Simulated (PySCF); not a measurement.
# CH₇NOSi₂: core binding energies at several levels of theory, part 4 of 4

PySCF 2.14.0. Atoms count from 0.

**9. Core holes by ΔSCF: SCAN, X2C**

Job settings and geometry (Å):

```
{"job": {"kind": "xps", "basis": "def2-TZVP"}, "charge": 0, "multiplicity": 1}
C      2.345031     0.791461     0.401939
N      1.264666     0.571975    -0.210435
Si     0.496176    -0.989266    -0.410531
O     -1.067163    -0.844418     0.101809
Si    -2.312170     0.258949     0.056129
H      2.961249     0.008220     0.896316
H      2.749103     1.818618     0.481660
H      1.149578    -2.063513     0.398048
H      0.542680    -1.316422    -1.863344
H     -3.568614    -0.464006     0.401254
H     -2.081313     1.350112     1.047307
H     -2.439742     0.850766    -1.309653
```

With the program's defaults for keys left out, this is: delta-SCF UKS SCAN, def2-TZVP on the ionised atom, pcseg-1 elsewhere, spin-free X2C.

Standard output:

```text
ground state, core basis on atom 0 (C), 130 functions
  cycle   1  E = -752.28331868  |g| = 7.89e-01
  cycle   2  E = -751.82097544  |g| = 1.66e+00
  cycle   3  E = -752.40212410  |g| = 1.49e-01
  cycle   4  E = -752.40650504  |g| = 7.82e-02
  cycle   5  E = -752.40787793  |g| = 3.36e-02
  cycle   6  E = -752.40811735  |g| = 8.44e-03
  cycle   7  E = -752.40813665  |g| = 1.75e-03
  cycle   8  E = -752.40813621  |g| = 3.57e-04
  E(ground) = -752.48091076 Eh
hole in C 1s of atom 0
  cycle   1  E = -741.09713876  |g| = 1.46e+00
  cycle   2  E = -739.14961203  |g| = 1.98e+00
  cycle   3  E = -741.28813499  |g| = 7.94e-01
  cycle   4  E = -741.51724247  |g| = 5.32e-01
  cycle   5  E = -741.63361881  |g| = 1.85e-01
  cycle   6  E = -741.64344779  |g| = 8.83e-02
  cycle   7  E = -741.64957069  |g| = 1.81e-02
  cycle   8  E = -741.64981098  |g| = 1.01e-02
  cycle   9  E = -741.64995175  |g| = 5.79e-03
  cycle  10  E = -741.65004740  |g| = 4.75e-03
  cycle  11  E = -741.65012453  |g| = 2.87e-03
  cycle  12  E = -741.65015196  |g| = 1.45e-03
  cycle  13  E = -741.65015307  |g| = 7.80e-04
  cycle  14  E = -741.65015383  |g| = 2.42e-04
  E(ion) = -741.72097691 Eh   <S^2> = 0.8389   hole on atom = 1.000   binding energy = 292.793 eV
ground state, core basis on atom 1 (N), 130 functions
  cycle   1  E = -752.41975294  |g| = 2.87e-02
  cycle   2  E = -752.41922261  |g| = 5.54e-02
  cycle   3  E = -752.41990733  |g| = 1.01e-02
  cycle   4  E = -752.41993379  |g| = 2.14e-03
  cycle   5  E = -752.41993616  |g| = 9.10e-04
  cycle   6  E = -752.41993599  |g| = 2.80e-04
  E(ground) = -752.49127819 Eh
hole in N 1s of atom 1
  cycle   1  E = -736.83757833  |g| = 1.80e+00
  cycle   2  E = -734.62110789  |g| = 2.19e+00
  cycle   3  E = -737.15544332  |g| = 7.86e-01
  cycle   4  E = -737.45972574  |g| = 4.08e-01
  cycle   5  E = -737.51260620  |g| = 1.98e-01
  cycle   6  E = -737.52811419  |g| = 6.37e-02
  cycle   7  E = -737.52959801  |g| = 1.92e-02
  cycle   8  E = -737.52982057  |g| = 3.51e-03
  cycle   9  E = -737.52983848  |g| = 1.56e-03
  cycle  10  E = -737.52984432  |g| = 7.13e-04
  cycle  11  E = -737.52984417  |g| = 2.09e-04
  E(ion) = -737.60006543 Eh   <S^2> = 0.7810   hole on atom = 1.000   binding energy = 405.211 eV
ground state, core basis on atom 2 (Si), 132 functions
  cycle   1  E = -752.44245701  |g| = 5.43e-02
  cycle   2  E = -752.44231374  |g| = 5.28e-02
  cycle   3  E = -752.44274398  |g| = 2.14e-02
  cycle   4  E = -752.44284467  |g| = 4.87e-03
  cycle   5  E = -752.44284889  |g| = 1.54e-03
  cycle   6  E = -752.44284841  |g| = 6.31e-04
  cycle   7  E = -752.44285048  |g| = 1.81e-04
  E(ground) = -752.47420145 Eh
hole in Si 1s of atom 2
  cycle   1  E = -683.46691908  |g| = 2.95e+00
  cycle   2  E = -683.28859043  |g| = 1.85e+00
  cycle   3  E = -684.00509250  |g| = 7.84e-01
  cycle   4  E = -684.36458904  |g| = 2.55e-01
  cycle   5  E = -684.37831344  |g| = 1.98e-01
  cycle   6  E = -684.39537417  |g| = 5.35e-02
  cycle   7  E = -684.39682479  |g| = 8.92e-03
  cycle   8  E = -684.39684365  |g| = 6.95e-03
  cycle   9  E = -684.39686291  |g| = 1.92e-03
  cycle  10  E = -684.39686572  |g| = 3.90e-04
  E(ion) = -684.43618628 Eh   <S^2> = 0.7519   hole on atom = 1.000   binding energy = 1851.409 eV
hole in Si 2p of atom 2
  cycle   1  E = -748.14742193  |g| = 1.19e+00
  cycle   2  E = -747.92578049  |g| = 1.11e+00
  cycle   3  E = -748.37966565  |g| = 3.82e-01
  cycle   4  E = -748.45622560  |g| = 1.23e-01
  cycle   5  E = -748.46065364  |g| = 7.22e-02
  cycle   6  E = -748.46265813  |g| = 2.68e-02
  cycle   7  E = -748.46301387  |g| = 5.91e-03
  cycle   8  E = -748.46302309  |g| = 3.69e-03
  cycle   9  E = -748.46303017  |g| = 4.33e-04
  E(ion) = -748.50675955 Eh   <S^2> = 0.7518   hole on atom = 1.003   binding energy = 107.960 eV
  2p3/2 = 107.789 eV   2p1/2 = 108.402 eV
ground state, core basis on atom 3 (O), 130 functions
  cycle   1  E = -752.43684646  |g| = 7.74e-02
  cycle   2  E = -752.43359638  |g| = 1.54e-01
  cycle   3  E = -752.43793378  |g| = 8.52e-03
  cycle   4  E = -752.43794900  |g| = 1.77e-03
  cycle   5  E = -752.43795037  |g| = 1.02e-03
  cycle   6  E = -752.43795048  |g| = 4.34e-04
  E(ground) = -752.50791184 Eh
hole in O 1s of atom 3
  cycle   1  E = -731.83710899  |g| = 2.14e+00
  cycle   2  E = -731.41141509  |g| = 1.94e+00
  cycle   3  E = -732.56040961  |g| = 4.70e-01
  cycle   4  E = -732.62995271  |g| = 1.56e-01
  cycle   5  E = -732.64110047  |g| = 7.80e-02
  cycle   6  E = -732.64374632  |g| = 3.47e-02
  cycle   7  E = -732.64430415  |g| = 4.03e-03
  cycle   8  E = -732.64431571  |g| = 1.33e-03
  cycle   9  E = -732.64431560  |g| = 3.45e-04
  E(ion) = -732.71544654 Eh   <S^2> = 0.7613   hole on atom = 1.000   binding energy = 538.580 eV
ground state, core basis on atom 4 (Si), 132 functions
  cycle   1  E = -752.43372421  |g| = 1.35e-01
  cycle   2  E = -752.42586339  |g| = 2.42e-01
  cycle   3  E = -752.43667202  |g| = 1.99e-02
  cycle   4  E = -752.43674406  |g| = 3.74e-03
  cycle   5  E = -752.43674650  |g| = 2.63e-03
  cycle   6  E = -752.43674814  |g| = 6.22e-04
  cycle   7  E = -752.43674672  |g| = 1.48e-04
  E(ground) = -752.46806921 Eh
hole in Si 1s of atom 4
  cycle   1  E = -683.47086785  |g| = 2.95e+00
  cycle   2  E = -682.25243664  |g| = 1.98e+00
  cycle   3  E = -680.46990138  |g| = 2.00e+00
  cycle   4  E = -684.28127610  |g| = 4.37e-01
  cycle   5  E = -684.33573536  |g| = 3.58e-01
  cycle   6  E = -684.38473096  |g| = 1.44e-01
  cycle   7  E = -684.39480458  |g| = 3.11e-02
  cycle   8  E = -684.39520980  |g| = 2.83e-02
  cycle   9  E = -684.39553259  |g| = 9.05e-03
  cycle  10  E = -684.39557581  |g| = 2.16e-03
  cycle  11  E = -684.39558147  |g| = 3.77e-04
  E(ion) = -684.43532377 Eh   <S^2> = 0.7520   hole on atom = 1.000   binding energy = 1851.265 eV
hole in Si 2p of atom 4
  cycle   1  E = -748.14725255  |g| = 1.18e+00
  cycle   2  E = -746.74214982  |g| = 1.41e+00
  cycle   3  E = -747.96940029  |g| = 9.12e-01
  cycle   4  E = -748.40794556  |g| = 2.49e-01
  cycle   5  E = -748.43206265  |g| = 2.30e-01
  cycle   6  E = -748.45402768  |g| = 4.60e-02
  cycle   7  E = -748.45507369  |g| = 2.37e-02
  cycle   8  E = -748.45528307  |g| = 1.20e-02
  cycle   9  E = -748.45534935  |g| = 2.33e-03
  cycle  10  E = -748.45535382  |g| = 5.54e-04
  cycle  11  E = -748.45535253  |g| = 7.28e-05
  E(ion) = -748.49927666 Eh   <S^2> = 0.7511   hole on atom = 1.003   binding energy = 107.996 eV
  2p3/2 = 107.745 eV   2p1/2 = 108.358 eV
```

Wall time 50 s (1 thread of Arm Neoverse N1, shared host); peak memory 0.42 GiB.

The holes in one table. −ε is the ground-state orbital energy:

| hole | stands for | environment | ΔSCF (eV; 2p as the shell's mean) | −ε (eV) | ⟨S²⟩ |
| --- | --- | --- | --- | --- | --- |
| C1s on C0 | C0 | C=N carbon | 292.79 | 275.4 | 0.839 |
| N1s on N1 | N1 | imine nitrogen | 405.21 | 385.8 | 0.781 |
| Si1s on Si2 | Si2 | silicon bonded to N, O, 2 H | 1851.41 | 1795.2 | 0.752 |
| Si2p on Si2 | Si2 | silicon bonded to N, O, 2 H | 107.99 | 97.0 | 0.752 |
| O1s on O3 | O3 | oxygen bonded to 2 Si | 538.58 | 516.5 | 0.761 |
| Si1s on Si4 | Si4 | silicon bonded to O, 3 H | 1851.27 | 1794.9 | 0.752 |
| Si2p on Si4 | Si4 | silicon bonded to O, 3 H | 107.95 | 96.8 | 0.751 |

With the spin-orbit splitting: Si2 2p3/2 107.79, 2p1/2 108.40 eV; Si4 2p3/2 107.74, 2p1/2 108.36 eV. The table gives each 2p level as the mean over the whole 2p shell (two parts 2p3/2, one part 2p1/2), which differs a little from the single hole in the log.

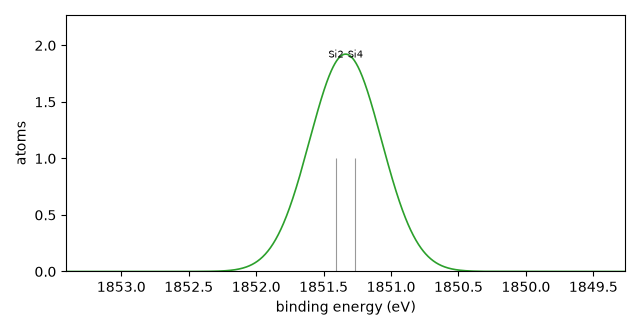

The Si1s photoelectron lines, weighted by the number of atoms. Lines are broadened to a width of 0.60 eV (Gaussian).

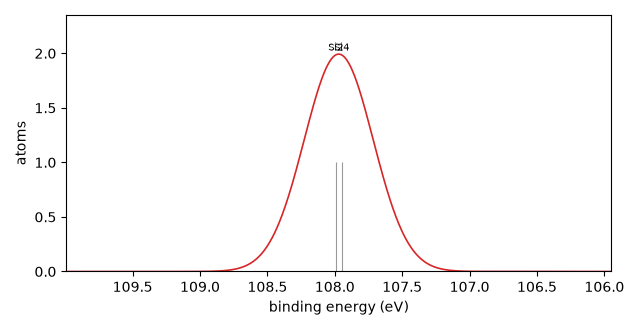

The Si2p photoelectron lines, weighted by the number of atoms. Lines are broadened to a width of 0.60 eV (Gaussian).

**10. Core-electron binding energies: SCAN, non-relativistic**

Same as in step 9 but for these lines:

```diff
@@ -1,2 +1,2 @@
-{"job": {"kind": "xps", "basis": "def2-TZVP"}, "charge": 0, "multiplicity": 1}
+{"job": {"kind": "xps", "x2c": false}, "charge": 0, "multiplicity": 1}
 C      2.345031     0.791461     0.401939
```

Level: delta-SCF UKS SCAN, pcX-2 on the ionised atom, pcseg-1 elsewhere, non-relativistic.

Standard output:

```text
ground state, core basis on atom 0 (C), 144 functions
  cycle   1  E = -751.09070631  |g| = 7.89e-01
  cycle   2  E = -750.63932524  |g| = 1.65e+00
  cycle   3  E = -751.20840649  |g| = 1.51e-01
  cycle   4  E = -751.21284094  |g| = 8.00e-02
  cycle   5  E = -751.21425244  |g| = 3.38e-02
  cycle   6  E = -751.21450020  |g| = 8.62e-03
  cycle   7  E = -751.21451671  |g| = 1.73e-03
  cycle   8  E = -751.21451538  |g| = 3.47e-04
  E(ground) = -751.28706456 Eh
hole in C 1s of atom 0
  cycle   1  E = -739.90512035  |g| = 1.49e+00
  cycle   2  E = -737.89602690  |g| = 2.16e+00
  cycle   3  E = -740.16536398  |g| = 7.41e-01
  cycle   4  E = -740.33676945  |g| = 5.59e-01
  cycle   5  E = -740.46219847  |g| = 1.69e-01
  cycle   6  E = -740.47237850  |g| = 5.67e-02
  cycle   7  E = -740.47446789  |g| = 2.31e-02
  cycle   8  E = -740.47478406  |g| = 1.14e-02
  cycle   9  E = -740.47494841  |g| = 6.04e-03
  cycle  10  E = -740.47506103  |g| = 4.55e-03
  cycle  11  E = -740.47513176  |g| = 2.52e-03
  cycle  12  E = -740.47514025  |g| = 9.19e-04
  cycle  13  E = -740.47514300  |g| = 5.86e-04
  cycle  14  E = -740.47514273  |g| = 1.30e-04
  E(ion) = -740.54601215 Eh   <S^2> = 0.8489   hole on atom = 1.000   binding energy = 292.279 eV
ground state, core basis on atom 1 (N), 144 functions
  cycle   1  E = -751.22704970  |g| = 5.08e-02
  cycle   2  E = -751.22662547  |g| = 5.06e-02
  cycle   3  E = -751.22687701  |g| = 3.73e-02
  cycle   4  E = -751.22719244  |g| = 4.85e-03
  cycle   5  E = -751.22719963  |g| = 1.09e-03
  cycle   6  E = -751.22720010  |g| = 3.19e-04
  E(ground) = -751.29836877 Eh
hole in N 1s of atom 1
  cycle   1  E = -735.65209592  |g| = 1.86e+00
  cycle   2  E = -733.38994947  |g| = 2.39e+00
  cycle   3  E = -736.05266727  |g| = 7.15e-01
  cycle   4  E = -736.28786139  |g| = 4.39e-01
  cycle   5  E = -736.35146172  |g| = 1.87e-01
  cycle   6  E = -736.36425610  |g| = 6.71e-02
  cycle   7  E = -736.36591352  |g| = 1.83e-02
  cycle   8  E = -736.36610850  |g| = 3.85e-03
  cycle   9  E = -736.36612984  |g| = 1.72e-03
  cycle  10  E = -736.36613428  |g| = 8.53e-04
  cycle  11  E = -736.36613605  |g| = 2.31e-04
  E(ion) = -736.43613718 Eh   <S^2> = 0.7845   hole on atom = 1.000   binding energy = 404.422 eV
ground state, core basis on atom 2 (Si), 155 functions
  cycle   1  E = -751.26043258  |g| = 3.88e-02
  cycle   2  E = -751.26038651  |g| = 3.51e-02
  cycle   3  E = -751.26060492  |g| = 1.65e-02
  cycle   4  E = -751.26065969  |g| = 7.91e-03
  cycle   5  E = -751.26067240  |g| = 1.47e-03
  cycle   6  E = -751.26067268  |g| = 4.27e-04
  E(ground) = -751.29280611 Eh
hole in Si 1s of atom 2
  cycle   1  E = -682.47258459  |g| = 4.32e+00
  cycle   2  E = -682.30335035  |g| = 2.26e+00
  cycle   3  E = -682.99366461  |g| = 9.34e-01
  cycle   4  E = -683.44888293  |g| = 3.64e-01
  cycle   5  E = -683.49079050  |g| = 2.36e-01
  cycle   6  E = -683.51441760  |g| = 7.23e-02
  cycle   7  E = -683.51672895  |g| = 2.03e-02
  cycle   8  E = -683.51691941  |g| = 7.93e-03
  cycle   9  E = -683.51694011  |g| = 4.20e-03
  cycle  10  E = -683.51694896  |g| = 5.85e-04
  cycle  11  E = -683.51694795  |g| = 1.44e-04
  E(ion) = -683.55589233 Eh   <S^2> = 0.7522   hole on atom = 1.000   binding energy = 1843.215 eV
hole in Si 2p of atom 2
  cycle   1  E = -746.96901350  |g| = 1.23e+00
  cycle   2  E = -746.74300699  |g| = 1.19e+00
  cycle   3  E = -747.21434476  |g| = 3.68e-01
  cycle   4  E = -747.28215826  |g| = 1.29e-01
  cycle   5  E = -747.28685472  |g| = 7.81e-02
  cycle   6  E = -747.28918697  |g| = 2.91e-02
  cycle   7  E = -747.28958900  |g| = 7.26e-03
  cycle   8  E = -747.28959941  |g| = 5.45e-03
  cycle   9  E = -747.28961376  |g| = 4.28e-04
  E(ion) = -747.33295577 Eh   <S^2> = 0.7520   hole on atom = 1.003   binding energy = 107.753 eV
  2p3/2 = 107.578 eV   2p1/2 = 108.197 eV
ground state, core basis on atom 3 (O), 144 functions
  cycle   1  E = -751.24589517  |g| = 8.00e-02
  cycle   2  E = -751.24375300  |g| = 1.27e-01
  cycle   3  E = -751.24661888  |g| = 2.05e-02
  cycle   4  E = -751.24668446  |g| = 4.00e-03
  cycle   5  E = -751.24668777  |g| = 4.69e-04
  E(ground) = -751.31656476 Eh
hole in O 1s of atom 3
  cycle   1  E = -730.66208696  |g| = 2.23e+00
  cycle   2  E = -730.19698386  |g| = 2.20e+00
  cycle   3  E = -731.44202379  |g| = 3.95e-01
  cycle   4  E = -731.47983098  |g| = 1.60e-01
  cycle   5  E = -731.49242359  |g| = 6.85e-02
  cycle   6  E = -731.49431176  |g| = 3.72e-02
  cycle   7  E = -731.49494624  |g| = 5.93e-03
  cycle   8  E = -731.49496391  |g| = 1.48e-03
  cycle   9  E = -731.49496361  |g| = 4.24e-04
  E(ion) = -731.56506552 Eh   <S^2> = 0.7620   hole on atom = 1.000   binding energy = 537.466 eV
ground state, core basis on atom 4 (Si), 155 functions
  cycle   1  E = -751.25288170  |g| = 1.15e-01
  cycle   2  E = -751.24698513  |g| = 2.10e-01
  cycle   3  E = -751.25515484  |g| = 1.26e-02
  cycle   4  E = -751.25519069  |g| = 4.26e-03
  cycle   5  E = -751.25519060  |g| = 2.71e-03
  cycle   6  E = -751.25519614  |g| = 6.56e-04
  cycle   7  E = -751.25519447  |g| = 1.31e-04
  E(ground) = -751.28732534 Eh
hole in Si 1s of atom 4
  cycle   1  E = -682.47780468  |g| = 4.32e+00
  cycle   2  E = -681.25098800  |g| = 2.38e+00
  cycle   3  E = -678.89596788  |g| = 2.30e+00
  cycle   4  E = -683.37445796  |g| = 5.30e-01
  cycle   5  E = -683.43267892  |g| = 4.44e-01
  cycle   6  E = -683.50602596  |g| = 1.50e-01
  cycle   7  E = -683.51652378  |g| = 3.65e-02
  cycle   8  E = -683.51687202  |g| = 3.01e-02
  cycle   9  E = -683.51724728  |g| = 8.65e-03
  cycle  10  E = -683.51728882  |g| = 2.20e-03
  cycle  11  E = -683.51729202  |g| = 3.51e-04
  E(ion) = -683.55662804 Eh   <S^2> = 0.7523   hole on atom = 1.000   binding energy = 1843.046 eV
hole in Si 2p of atom 4
  cycle   1  E = -746.97022347  |g| = 1.22e+00
  cycle   2  E = -745.54259457  |g| = 1.49e+00
  cycle   3  E = -746.82533772  |g| = 8.96e-01
  cycle   4  E = -747.24027456  |g| = 2.44e-01
  cycle   5  E = -747.26179089  |g| = 2.25e-01
  cycle   6  E = -747.28276605  |g| = 4.00e-02
  cycle   7  E = -747.28354948  |g| = 1.84e-02
  cycle   8  E = -747.28370803  |g| = 6.87e-03
  cycle   9  E = -747.28372625  |g| = 2.52e-03
  cycle  10  E = -747.28373011  |g| = 7.03e-04
  cycle  11  E = -747.28373174  |g| = 6.97e-05
  E(ion) = -747.32717968 Eh   <S^2> = 0.7513   hole on atom = 1.003   binding energy = 107.761 eV
  2p3/2 = 107.510 eV   2p1/2 = 108.129 eV
```

Run time: 53 s. Hardware: 1 thread of Arm Neoverse N1, shared host; peak memory 0.51 GiB.

The holes in one table. −ε is the ground-state orbital energy:

| hole | stands for | environment | ΔSCF (eV; 2p as the shell's mean) | −ε (eV) | ⟨S²⟩ |
| --- | --- | --- | --- | --- | --- |
| C1s on C0 | C0 | C=N carbon | 292.28 | 275.4 | 0.849 |
| N1s on N1 | N1 | imine nitrogen | 404.42 | 385.7 | 0.784 |
| Si1s on Si2 | Si2 | silicon bonded to N, O, 2 H | 1843.22 | 1790.0 | 0.752 |
| Si2p on Si2 | Si2 | silicon bonded to N, O, 2 H | 107.78 | 96.9 | 0.752 |
| O1s on O3 | O3 | oxygen bonded to 2 Si | 537.47 | 516.2 | 0.762 |
| Si1s on Si4 | Si4 | silicon bonded to O, 3 H | 1843.05 | 1789.7 | 0.752 |
| Si2p on Si4 | Si4 | silicon bonded to O, 3 H | 107.72 | 96.7 | 0.751 |

With the spin-orbit splitting: Si2 2p3/2 107.58, 2p1/2 108.20 eV; Si4 2p3/2 107.51, 2p1/2 108.13 eV. The table gives each 2p level as the mean over the whole 2p shell (two parts 2p3/2, one part 2p1/2), which differs a little from the single hole in the log.

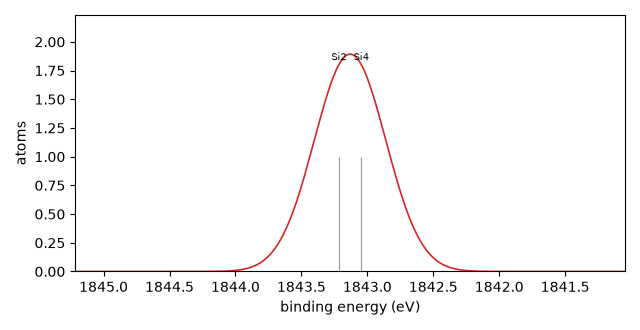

The Si1s photoelectron lines, weighted by the number of atoms. Lines are broadened to a width of 0.60 eV (Gaussian).

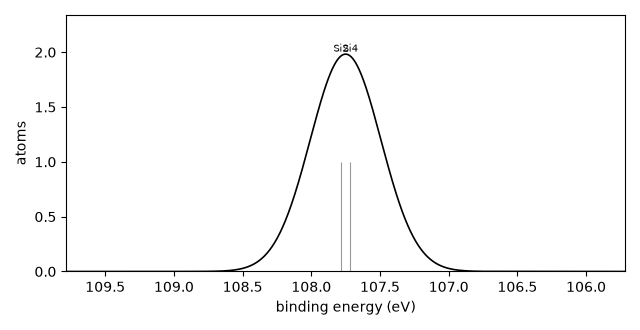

The Si2p photoelectron lines, weighted by the number of atoms. Lines are broadened to a width of 0.60 eV (Gaussian).

**11. What came out**

This closing draws on all 4 parts.

| quantity | value |
| --- | --- |
| point group | C1 |
| rotational constants (main isotopes) | 6.59, 1.63, 1.38 GHz |
| Si1s binding energies, SCAN/pcX-2 | Si2 1847.56, Si4 1847.39 eV |
| Si2p binding energies, SCAN/pcX-2 | Si2 107.74, Si4 107.67 eV |
| C1s binding energies, SCAN/pcX-2 | C0 292.38 eV |
| N1s binding energies, SCAN/pcX-2 | N1 404.63 eV |
| O1s binding energies, SCAN/pcX-2 | O3 537.84 eV |
| Si1s binding energies, B3LYP/pcX-2 | Si2 1846.26, Si4 1846.09 eV |
| Si2p binding energies, B3LYP/pcX-2 | Si2 107.76, Si4 107.68 eV |
| C1s binding energies, B3LYP/pcX-2 | C0 292.55 eV |
| N1s binding energies, B3LYP/pcX-2 | N1 404.56 eV |
| O1s binding energies, B3LYP/pcX-2 | O3 537.57 eV |
| Si1s binding energies, PBE0/pcX-2 | Si2 1845.38, Si4 1845.20 eV |
| Si2p binding energies, PBE0/pcX-2 | Si2 107.40, Si4 107.32 eV |
| C1s binding energies, PBE0/pcX-2 | C0 291.98 eV |
| N1s binding energies, PBE0/pcX-2 | N1 404.10 eV |
| O1s binding energies, PBE0/pcX-2 | O3 537.09 eV |
| Si1s binding energies, PBE/pcX-2 | Si2 1844.17, Si4 1844.03 eV |
| Si2p binding energies, PBE/pcX-2 | Si2 107.02, Si4 106.98 eV |
| C1s binding energies, PBE/pcX-2 | C0 291.43 eV |
| N1s binding energies, PBE/pcX-2 | N1 403.79 eV |
| O1s binding energies, PBE/pcX-2 | O3 536.84 eV |
| Si1s binding energies, HF/pcX-2 | Si2 1848.63, Si4 1848.37 eV |
| Si2p binding energies, HF/pcX-2 | Si2 107.32, Si4 107.16 eV |
| N1s binding energies, HF/pcX-2 | N1 403.98 eV |
| O1s binding energies, HF/pcX-2 | O3 537.05 eV |
| Si1s binding energies, SCAN/pcX-1 | Si2 1847.75, Si4 1847.52 eV |
| Si2p binding energies, SCAN/pcX-1 | Si2 108.03, Si4 107.91 eV |
| C1s binding energies, SCAN/pcX-1 | C0 292.40 eV |
| N1s binding energies, SCAN/pcX-1 | N1 404.66 eV |
| O1s binding energies, SCAN/pcX-1 | O3 538.00 eV |
| Si1s binding energies, SCAN/def2-TZVP | Si2 1851.41, Si4 1851.27 eV |
| Si2p binding energies, SCAN/def2-TZVP | Si2 107.99, Si4 107.95 eV |
| C1s binding energies, SCAN/def2-TZVP | C0 292.79 eV |
| N1s binding energies, SCAN/def2-TZVP | N1 405.21 eV |
| O1s binding energies, SCAN/def2-TZVP | O3 538.58 eV |
| Si1s binding energies, SCAN/pcX-2, non-relativistic | Si2 1843.22, Si4 1843.05 eV |
| Si2p binding energies, SCAN/pcX-2, non-relativistic | Si2 107.78, Si4 107.72 eV |
| C1s binding energies, SCAN/pcX-2, non-relativistic | C0 292.28 eV |
| N1s binding energies, SCAN/pcX-2, non-relativistic | N1 404.42 eV |
| O1s binding energies, SCAN/pcX-2, non-relativistic | O3 537.47 eV |

In words: Single values in the summary come from the first sound run of each kind (SCAN/pcX-2), which need not be the best level. The start of the PBE0/def2-SVP relaxation was shaken at random by about 0.01 Å, so part of the energy gained, and of the first lengths quoted, undoes that. Over 17 steps the energy fell by 0.350 eV; of the close pairs, Si2–O3 changed most, 1.570 to 1.652 Å. At SCAN/pcX-2: Si2 (silicon bonded to N, O, 2 H) binds its Si1s electron 0.17 eV more tightly than Si4 (silicon bonded to O, 3 H). At SCAN/pcX-2: the Si2p levels computed lie within 0.06 eV of one another, too close to rank. At B3LYP/pcX-2: The Si1s levels kept as sound span 0.18 eV, from Si4 (silicon bonded to O, 3 H) up to Si2 (silicon bonded to N, O, 2 H). At B3LYP/pcX-2: Si2 (silicon bonded to N, O, 2 H) binds its Si2p electron 0.08 eV more tightly than Si4 (silicon bonded to O, 3 H). At PBE/pcX-2: Si2 (silicon bonded to N, O, 2 H) binds its Si1s electron 0.14 eV more tightly than Si4 (silicon bonded to O, 3 H). At HF/pcX-2: The Si2p levels kept as sound span 0.16 eV, from Si4 (silicon bonded to O, 3 H) up to Si2 (silicon bonded to N, O, 2 H). At SCAN/pcX-1: Si2 (silicon bonded to N, O, 2 H) binds its Si1s electron 0.23 eV more tightly than Si4 (silicon bonded to O, 3 H). At SCAN/def2-TZVP: the Si2p levels computed lie within 0.04 eV of one another, too close to rank. At SCAN/pcX-2, non-relativistic: The Si1s levels kept as sound span 0.17 eV, from Si4 (silicon bonded to O, 3 H) up to Si2 (silicon bonded to N, O, 2 H).
